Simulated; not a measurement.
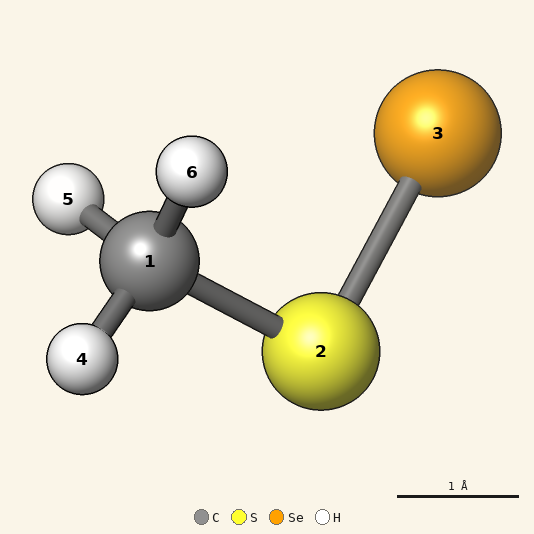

The view is orthographic, and the bar gives the scale. The species has charge −1 and is a spin singlet. Computed geometry: PBE-D4/def2-SVPD optimisation. No frequency run is at hand to confirm it as a minimum.

Write Cartesian coordinates in Å in the frame of the picture: x to the right, y up, z towards the viewer, origin at the mean of the atomic positions.

```xyz
6
CH3SSe
C   -0.49  -0.13   0.36
S    0.93  -0.87  -0.52
Se   1.90   0.93  -1.47
H   -1.05  -0.94   0.88
H   -1.16   0.39  -0.36
H   -0.14   0.62   1.11
```

The run behind this (6 atoms in its input) took 20 s on 2 threads of Arm Neoverse V2. The host was shared, so the time is rough. The program was a development build.
